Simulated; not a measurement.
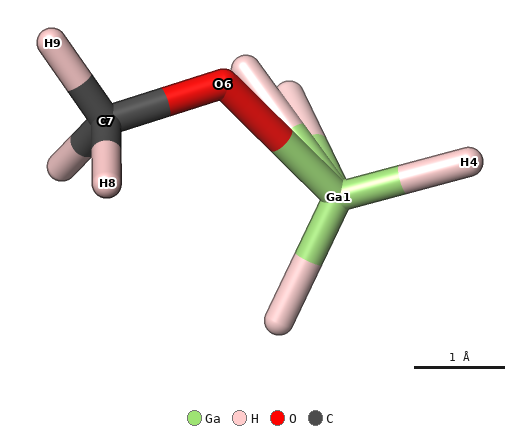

*The structure as given in the input (stick view, seen at a tilt; atoms are numbered from 1 in the order of the input). Sticks mark near contacts.*

**Molecular dynamics of CH₇GaO (part 1 of 3)**

- system: CH₇GaO
- method: RKS r2SCAN-D4/def2-SVP

It belongs to a series of runs on one base structure; here: dynamics from the highest image of the converged band. Figures and captions count atoms from 1; the log counts them from 0 in places.

### The program's output
```
Engine: dft, aarch64-unknown-linux-gnu
Functional definition: r2SCAN
  parameter k0 = 0.174
  parameter k1 = 0.065
  parameter a1 = 4.9479
  exchange = r2scan_x(k0 = k0, k1 = k1, a1 = a1)
  correlation = r2scan_c
1062 factors; their error is unknown
mean field evaluation 1: about -55558.1295 eV, gradient 5.2e1 eV
mean field evaluation 2: about -55533.8196 eV, gradient 1.2e2 eV
mean field evaluation 4: about -55563.4140 eV, gradient 7.6e0 eV
mean field evaluation 8: about -55563.4692 eV, gradient 1.7e-1 eV
mean field -55563.46924375 eV, -2041.9198324356 hartree, gradient 4.4e-5 eV, S^2 0.000000; 0 other end points of the search recorded, 0 dependent functions left out
the calculation of the forces begins
reference -55563.46925562 eV, -2041.9198328720 hartree; 26, 26 occupied and 69, 69 virtual orbitals, 1062 factors
md step     0: t =     0.00 fs  T =   100.0 K  F+E_penalty+E_count = -55563.50810896 eV  E_kin = 0.103408 eV  conserved = -55563.40470096 eV  (26 SCF iters)
these checks for a lower state are left out or cut short: starts, cluster_reference, orbital_swaps, neighbouring_geometries, increment
1062 factors; their error is unknown
mean field evaluation 16: about -55563.5043 eV, gradient 6.3e-1 eV
mean field -55563.46628599 eV, -2041.9197237401 hartree, gradient 2.2e-5 eV, S^2 0.000000; 0 other end points of the search recorded, 0 dependent functions left out
the calculation of the forces begins
reference -55563.46629788 eV, -2041.9197241768 hartree; 26, 26 occupied and 69, 69 virtual orbitals, 1062 factors
md step     1: t =     0.50 fs  T =    97.1 K  F+E_penalty+E_count = -55563.50511241 eV  E_kin = 0.100443 eV  conserved = -55563.40466924 eV  (29 SCF iters)
[... from here on the SCF iterations and repeated set-up lines of each step are left out, up to the last step ...]
md step     2: t =     1.00 fs  T =    89.2 K  F+E_penalty+E_count = -55563.49677431 eV  E_kin = 0.092202 eV  conserved = -55563.40457195 eV  (30 SCF iters)
md step     3: t =     1.50 fs  T =    77.6 K  F+E_penalty+E_count = -55563.48464239 eV  E_kin = 0.080210 eV  conserved = -55563.40443259 eV  (29 SCF iters)
md step     4: t =     2.00 fs  T =    64.4 K  F+E_penalty+E_count = -55563.47092046 eV  E_kin = 0.066635 eV  conserved = -55563.40428596 eV  (30 SCF iters)
md step     5: t =     2.50 fs  T =    52.0 K  F+E_penalty+E_count = -55563.45792558 eV  E_kin = 0.053759 eV  conserved = -55563.40416696 eV  (29 SCF iters)
md step     6: t =     3.00 fs  T =    42.0 K  F+E_penalty+E_count = -55563.44753686 eV  E_kin = 0.043436 eV  conserved = -55563.40410111 eV  (29 SCF iters)
md step     7: t =     3.50 fs  T =    35.5 K  F+E_penalty+E_count = -55563.44080067 eV  E_kin = 0.036705 eV  conserved = -55563.40409588 eV  (29 SCF iters)
md step     8: t =     4.00 fs  T =    32.6 K  F+E_penalty+E_count = -55563.43781127 eV  E_kin = 0.033671 eV  conserved = -55563.40414056 eV  (25 SCF iters)
md step     9: t =     4.50 fs  T =    32.6 K  F+E_penalty+E_count = -55563.43787628 eV  E_kin = 0.033665 eV  conserved = -55563.40421173 eV  (29 SCF iters)
md step    10: t =     5.00 fs  T =    34.4 K  F+E_penalty+E_count = -55563.43988098 eV  E_kin = 0.035598 eV  conserved = -55563.40428248 eV  (29 SCF iters)
md step    11: t =     5.50 fs  T =    37.1 K  F+E_penalty+E_count = -55563.44270884 eV  E_kin = 0.038378 eV  conserved = -55563.40433124 eV  (30 SCF iters)
md step    12: t =     6.00 fs  T =    39.9 K  F+E_penalty+E_count = -55563.44558033 eV  E_kin = 0.041232 eV  conserved = -55563.40434787 eV  (29 SCF iters)
md step    13: t =     6.50 fs  T =    42.4 K  F+E_penalty+E_count = -55563.44821502 eV  E_kin = 0.043880 eV  conserved = -55563.40433489 eV  (29 SCF iters)
md step    14: t =     7.00 fs  T =    45.0 K  F+E_penalty+E_count = -55563.45078968 eV  E_kin = 0.046483 eV  conserved = -55563.40430657 eV  (29 SCF iters)
md step    15: t =     7.50 fs  T =    47.8 K  F+E_penalty+E_count = -55563.45372214 eV  E_kin = 0.049440 eV  conserved = -55563.40428177 eV  (29 SCF iters)
md step    16: t =     8.00 fs  T =    51.3 K  F+E_penalty+E_count = -55563.45737418 eV  E_kin = 0.053097 eV  conserved = -55563.40427753 eV  (29 SCF iters)
md step    17: t =     8.50 fs  T =    55.6 K  F+E_penalty+E_count = -55563.46178613 eV  E_kin = 0.057484 eV  conserved = -55563.40430214 eV  (29 SCF iters)
md step    18: t =     9.00 fs  T =    60.1 K  F+E_penalty+E_count = -55563.46654882 eV  E_kin = 0.062197 eV  conserved = -55563.40435199 eV  (28 SCF iters)
md step    19: t =     9.50 fs  T =    64.3 K  F+E_penalty+E_count = -55563.47086391 eV  E_kin = 0.066452 eV  conserved = -55563.40441232 eV  (30 SCF iters)
md step    20: t =    10.00 fs  T =    67.0 K  F+E_penalty+E_count = -55563.47377332 eV  E_kin = 0.069310 eV  conserved = -55563.40446303 eV  (30 SCF iters)
md step    21: t =    10.50 fs  T =    67.7 K  F+E_penalty+E_count = -55563.47447516 eV  E_kin = 0.069990 eV  conserved = -55563.40448480 eV  (29 SCF iters)
md step    22: t =    11.00 fs  T =    65.9 K  F+E_penalty+E_count = -55563.47262247 eV  E_kin = 0.068156 eV  conserved = -55563.40446665 eV  (29 SCF iters)
md step    23: t =    11.50 fs  T =    62.0 K  F+E_penalty+E_count = -55563.46850306 eV  E_kin = 0.064095 eV  conserved = -55563.40440794 eV  (31 SCF iters)
md step    24: t =    12.00 fs  T =    56.8 K  F+E_penalty+E_count = -55563.46304296 eV  E_kin = 0.058722 eV  conserved = -55563.40432090 eV  (30 SCF iters)
md step    25: t =    12.50 fs  T =    51.6 K  F+E_penalty+E_count = -55563.45761060 eV  E_kin = 0.053383 eV  conserved = -55563.40422804 eV  (30 SCF iters)
md step    26: t =    13.00 fs  T =    47.9 K  F+E_penalty+E_count = -55563.45366117 eV  E_kin = 0.049505 eV  conserved = -55563.40415629 eV  (31 SCF iters)
md step    27: t =    13.50 fs  T =    46.6 K  F+E_penalty+E_count = -55563.45231520 eV  E_kin = 0.048187 eV  conserved = -55563.40412837 eV  (31 SCF iters)
md step    28: t =    14.00 fs  T =    48.2 K  F+E_penalty+E_count = -55563.45400577 eV  E_kin = 0.049851 eV  conserved = -55563.40415443 eV  (30 SCF iters)
md step    29: t =    14.50 fs  T =    52.3 K  F+E_penalty+E_count = -55563.45832283 eV  E_kin = 0.054095 eV  conserved = -55563.40422766 eV  (30 SCF iters)
md step    30: t =    15.00 fs  T =    57.8 K  F+E_penalty+E_count = -55563.46412150 eV  E_kin = 0.059795 eV  conserved = -55563.40432600 eV  (31 SCF iters)
md step    31: t =    15.50 fs  T =    63.3 K  F+E_penalty+E_count = -55563.46986535 eV  E_kin = 0.065445 eV  conserved = -55563.40442007 eV  (31 SCF iters)
md step    32: t =    16.00 fs  T =    67.3 K  F+E_penalty+E_count = -55563.47408789 eV  E_kin = 0.069605 eV  conserved = -55563.40448264 eV  (30 SCF iters)
md step    33: t =    16.50 fs  T =    69.0 K  F+E_penalty+E_count = -55563.47582040 eV  E_kin = 0.071324 eV  conserved = -55563.40449626 eV  (31 SCF iters)
md step    34: t =    17.00 fs  T =    68.1 K  F+E_penalty+E_count = -55563.47485991 eV  E_kin = 0.070400 eV  conserved = -55563.40446006 eV  (32 SCF iters)
md step    35: t =    17.50 fs  T =    65.2 K  F+E_penalty+E_count = -55563.47179842 eV  E_kin = 0.067413 eV  conserved = -55563.40438521 eV  (31 SCF iters)
md step    36: t =    18.00 fs  T =    61.4 K  F+E_penalty+E_count = -55563.46783342 eV  E_kin = 0.063539 eV  conserved = -55563.40429404 eV  (31 SCF iters)
md step    37: t =    18.50 fs  T =    58.2 K  F+E_penalty+E_count = -55563.46441868 eV  E_kin = 0.060207 eV  conserved = -55563.40421155 eV  (28 SCF iters)
md step    38: t =    19.00 fs  T =    56.8 K  F+E_penalty+E_count = -55563.46287554 eV  E_kin = 0.058718 eV  conserved = -55563.40415776 eV  (31 SCF iters)
md step    39: t =    19.50 fs  T =    58.0 K  F+E_penalty+E_count = -55563.46408211 eV  E_kin = 0.059941 eV  conserved = -55563.40414075 eV  (31 SCF iters)
md step    40: t =    20.00 fs  T =    62.1 K  F+E_penalty+E_count = -55563.46833399 eV  E_kin = 0.064176 eV  conserved = -55563.40415841 eV  (32 SCF iters)
md step    41: t =    20.50 fs  T =    68.8 K  F+E_penalty+E_count = -55563.47539033 eV  E_kin = 0.071193 eV  conserved = -55563.40419745 eV  (31 SCF iters)
md step    42: t =    21.00 fs  T =    77.8 K  F+E_penalty+E_count = -55563.48468030 eV  E_kin = 0.080440 eV  conserved = -55563.40423985 eV  (30 SCF iters)
md step    43: t =    21.50 fs  T =    88.3 K  F+E_penalty+E_count = -55563.49558837 eV  E_kin = 0.091320 eV  conserved = -55563.40426834 eV  (30 SCF iters)
md step    44: t =    22.00 fs  T =   100.1 K  F+E_penalty+E_count = -55563.50773185 eV  E_kin = 0.103461 eV  conserved = -55563.40427075 eV  (30 SCF iters)
md step    45: t =    22.50 fs  T =   113.1 K  F+E_penalty+E_count = -55563.52115251 eV  E_kin = 0.116908 eV  conserved = -55563.40424460 eV  (30 SCF iters)
md step    46: t =    23.00 fs  T =   127.8 K  F+E_penalty+E_count = -55563.53635675 eV  E_kin = 0.132158 eV  conserved = -55563.40419892 eV  (30 SCF iters)
md step    47: t =    23.50 fs  T =   145.1 K  F+E_penalty+E_count = -55563.55417240 eV  E_kin = 0.150017 eV  conserved = -55563.40415499 eV  (31 SCF iters)
md step    48: t =    24.00 fs  T =   165.6 K  F+E_penalty+E_count = -55563.57543055 eV  E_kin = 0.171291 eV  conserved = -55563.40413966 eV  (31 SCF iters)
md step    49: t =    24.50 fs  T =   189.9 K  F+E_penalty+E_count = -55563.60056014 eV  E_kin = 0.196383 eV  conserved = -55563.40417672 eV  (30 SCF iters)
md step    50: t =    25.00 fs  T =   217.6 K  F+E_penalty+E_count = -55563.62924074 eV  E_kin = 0.224966 eV  conserved = -55563.40427492 eV  (30 SCF iters)
md step    51: t =    25.50 fs  T =   247.4 K  F+E_penalty+E_count = -55563.66029287 eV  E_kin = 0.255876 eV  conserved = -55563.40441661 eV  (30 SCF iters)
md step    52: t =    26.00 fs  T =   277.9 K  F+E_penalty+E_count = -55563.69195459 eV  E_kin = 0.287399 eV  conserved = -55563.40455594 eV  (30 SCF iters)
md step    53: t =    26.50 fs  T =   307.5 K  F+E_penalty+E_count = -55563.72257063 eV  E_kin = 0.317944 eV  conserved = -55563.40462703 eV  (30 SCF iters)
md step    54: t =    27.00 fs  T =   335.5 K  F+E_penalty+E_count = -55563.75153043 eV  E_kin = 0.346956 eV  conserved = -55563.40457424 eV  (30 SCF iters)
md step    55: t =    27.50 fs  T =   363.2 K  F+E_penalty+E_count = -55563.78000728 eV  E_kin = 0.375610 eV  conserved = -55563.40439712 eV  (30 SCF iters)
md step    56: t =    28.00 fs  T =   393.3 K  F+E_penalty+E_count = -55563.81085234 eV  E_kin = 0.406668 eV  conserved = -55563.40418474 eV  (29 SCF iters)
md step    57: t =    28.50 fs  T =   428.5 K  F+E_penalty+E_count = -55563.84722111 eV  E_kin = 0.443133 eV  conserved = -55563.40408810 eV  (30 SCF iters)
md step    58: t =    29.00 fs  T =   470.2 K  F+E_penalty+E_count = -55563.89040553 eV  E_kin = 0.486186 eV  conserved = -55563.40421960 eV  (29 SCF iters)
md step    59: t =    29.50 fs  T =   516.2 K  F+E_penalty+E_count = -55563.93831146 eV  E_kin = 0.533756 eV  conserved = -55563.40455512 eV  (30 SCF iters)
md step    60: t =    30.00 fs  T =   561.8 K  F+E_penalty+E_count = -55563.98591606 eV  E_kin = 0.580977 eV  conserved = -55563.40493909 eV  (29 SCF iters)
md step    61: t =    30.50 fs  T =   601.9 K  F+E_penalty+E_count = -55564.02757619 eV  E_kin = 0.622378 eV  conserved = -55563.40519804 eV  (30 SCF iters)
md step    62: t =    31.00 fs  T =   632.8 K  F+E_penalty+E_count = -55564.05960473 eV  E_kin = 0.654362 eV  conserved = -55563.40524316 eV  (29 SCF iters)
md step    63: t =    31.50 fs  T =   654.2 K  F+E_penalty+E_count = -55564.08160438 eV  E_kin = 0.676507 eV  conserved = -55563.40509732 eV  (29 SCF iters)
md step    64: t =    32.00 fs  T =   668.5 K  F+E_penalty+E_count = -55564.09616050 eV  E_kin = 0.691315 eV  conserved = -55563.40484595 eV  (29 SCF iters)
md step    65: t =    32.50 fs  T =   679.8 K  F+E_penalty+E_count = -55564.10751164 eV  E_kin = 0.702923 eV  conserved = -55563.40458828 eV  (29 SCF iters, 3 dispersion substeps)
md step    66: t =    33.00 fs  T =   692.0 K  F+E_penalty+E_count = -55564.11997797 eV  E_kin = 0.715571 eV  conserved = -55563.40440704 eV  (29 SCF iters, 3 dispersion substeps)
md step    67: t =    33.50 fs  T =   708.1 K  F+E_penalty+E_count = -55564.13661546 eV  E_kin = 0.732261 eV  conserved = -55563.40435421 eV  (28 SCF iters, 3 dispersion substeps)
md step    68: t =    34.00 fs  T =   729.0 K  F+E_penalty+E_count = -55564.15831434 eV  E_kin = 0.753859 eV  conserved = -55563.40445569 eV  (28 SCF iters, 3 dispersion substeps)
md step    69: t =    34.50 fs  T =   753.1 K  F+E_penalty+E_count = -55564.18342805 eV  E_kin = 0.778737 eV  conserved = -55563.40469056 eV  (27 SCF iters, 3 dispersion substeps)
md step    70: t =    35.00 fs  T =   776.7 K  F+E_penalty+E_count = -55564.20812769 eV  E_kin = 0.803145 eV  conserved = -55563.40498296 eV  (27 SCF iters, 3 dispersion substeps)
md step    71: t =    35.50 fs  T =   795.3 K  F+E_penalty+E_count = -55564.22764958 eV  E_kin = 0.822450 eV  conserved = -55563.40519936 eV  (27 SCF iters, 3 dispersion substeps)
md step    72: t =    36.00 fs  T =   805.7 K  F+E_penalty+E_count = -55564.23840169 eV  E_kin = 0.833210 eV  conserved = -55563.40519174 eV  (28 SCF iters, 3 dispersion substeps)
md step    73: t =    36.50 fs  T =   807.8 K  F+E_penalty+E_count = -55564.24020446 eV  E_kin = 0.835304 eV  conserved = -55563.40490071 eV  (27 SCF iters, 3 dispersion substeps)
md step    74: t =    37.00 fs  T =   805.2 K  F+E_penalty+E_count = -55564.23713489 eV  E_kin = 0.832683 eV  conserved = -55563.40445229 eV  (28 SCF iters, 3 dispersion substeps)
md step    75: t =    37.50 fs  T =   804.1 K  F+E_penalty+E_count = -55564.23561355 eV  E_kin = 0.831483 eV  conserved = -55563.40413015 eV  (28 SCF iters, 3 dispersion substeps)
md step    76: t =    38.00 fs  T =   808.6 K  F+E_penalty+E_count = -55564.24029687 eV  E_kin = 0.836139 eV  conserved = -55563.40415766 eV  (27 SCF iters, 3 dispersion substeps)
md step    77: t =    38.50 fs  T =   818.5 K  F+E_penalty+E_count = -55564.25087053 eV  E_kin = 0.846375 eV  conserved = -55563.40449557 eV  (27 SCF iters, 3 dispersion substeps)
md step    78: t =    39.00 fs  T =   829.4 K  F+E_penalty+E_count = -55564.26257726 eV  E_kin = 0.857690 eV  conserved = -55563.40488711 eV  (27 SCF iters, 3 dispersion substeps)
md step    79: t =    39.50 fs  T =   836.3 K  F+E_penalty+E_count = -55564.26987035 eV  E_kin = 0.864776 eV  conserved = -55563.40509425 eV  (27 SCF iters, 3 dispersion substeps)
md step    80: t =    40.00 fs  T =   836.4 K  F+E_penalty+E_count = -55564.26991895 eV  E_kin = 0.864867 eV  conserved = -55563.40505226 eV  (27 SCF iters, 3 dispersion substeps)
md step    81: t =    40.50 fs  T =   830.5 K  F+E_penalty+E_count = -55564.26364238 eV  E_kin = 0.858795 eV  conserved = -55563.40484693 eV  (27 SCF iters, 3 dispersion substeps)
md step    82: t =    41.00 fs  T =   821.9 K  F+E_penalty+E_count = -55564.25447748 eV  E_kin = 0.849867 eV  conserved = -55563.40461050 eV  (27 SCF iters, 3 dispersion substeps)
md step    83: t =    41.50 fs  T =   814.2 K  F+E_penalty+E_count = -55564.24635804 eV  E_kin = 0.841912 eV  conserved = -55563.40444602 eV  (27 SCF iters, 3 dispersion substeps)
md step    84: t =    42.00 fs  T =   810.0 K  F+E_penalty+E_count = -55564.24206067 eV  E_kin = 0.837653 eV  conserved = -55563.40440747 eV  (27 SCF iters, 3 dispersion substeps)
md step    85: t =    42.50 fs  T =   810.2 K  F+E_penalty+E_count = -55564.24228903 eV  E_kin = 0.837781 eV  conserved = -55563.40450789 eV  (28 SCF iters, 3 dispersion substeps)
md step    86: t =    43.00 fs  T =   813.0 K  F+E_penalty+E_count = -55564.24543107 eV  E_kin = 0.840704 eV  conserved = -55563.40472754 eV  (28 SCF iters, 3 dispersion substeps)
md step    87: t =    43.50 fs  T =   815.1 K  F+E_penalty+E_count = -55564.24789305 eV  E_kin = 0.842881 eV  conserved = -55563.40501186 eV  (28 SCF iters, 3 dispersion substeps)
md step    88: t =    44.00 fs  T =   812.1 K  F+E_penalty+E_count = -55564.24503996 eV  E_kin = 0.839782 eV  conserved = -55563.40525829 eV  (29 SCF iters, 3 dispersion substeps)
md step    89: t =    44.50 fs  T =   800.2 K  F+E_penalty+E_count = -55564.23282519 eV  E_kin = 0.827488 eV  conserved = -55563.40533687 eV  (29 SCF iters, 3 dispersion substeps)
md step    90: t =    45.00 fs  T =   778.2 K  F+E_penalty+E_count = -55564.20981830 eV  E_kin = 0.804674 eV  conserved = -55563.40514480 eV  (29 SCF iters, 3 dispersion substeps)
md step    91: t =    45.50 fs  T =   748.5 K  F+E_penalty+E_count = -55564.17868927 eV  E_kin = 0.773974 eV  conserved = -55563.40471523 eV  (29 SCF iters, 3 dispersion substeps)
md step    92: t =    46.00 fs  T =   716.9 K  F+E_penalty+E_count = -55564.14563267 eV  E_kin = 0.741365 eV  conserved = -55563.40426730 eV  (28 SCF iters, 3 dispersion substeps)
md step    93: t =    46.50 fs  T =   689.5 K  F+E_penalty+E_count = -55564.11708335 eV  E_kin = 0.712990 eV  conserved = -55563.40409358 eV  (29 SCF iters, 3 dispersion substeps)
md step    94: t =    47.00 fs  T =   668.4 K  F+E_penalty+E_count = -55564.09548550 eV  E_kin = 0.691173 eV  conserved = -55563.40431289 eV  (28 SCF iters, 3 dispersion substeps)
md step    95: t =    47.50 fs  T =   650.7 K  F+E_penalty+E_count = -55564.07761029 eV  E_kin = 0.672862 eV  conserved = -55563.40474783 eV  (28 SCF iters, 3 dispersion substeps)
md step    96: t =    48.00 fs  T =   630.5 K  F+E_penalty+E_count = -55564.05710696 eV  E_kin = 0.652025 eV  conserved = -55563.40508175 eV  (30 SCF iters, 3 dispersion substeps)
md step    97: t =    48.50 fs  T =   603.4 K  F+E_penalty+E_count = -55564.02911300 eV  E_kin = 0.624002 eV  conserved = -55563.40511054 eV  (27 SCF iters, 3 dispersion substeps)
```

The r2SCAN-D4/def2-SVP dynamics run behind this (10 atoms in its input) needed 7.8 min of wall time on 2 threads of Arm Neoverse V2, with a peak memory of 0.15 GiB. The command was `dft run input.yaml --threads 2 --pin off --max-ram 3072MiB --backend cpu --events-out ev --progress --plain --runs-dir out`. The host was shared with other jobs. The program was a development build.
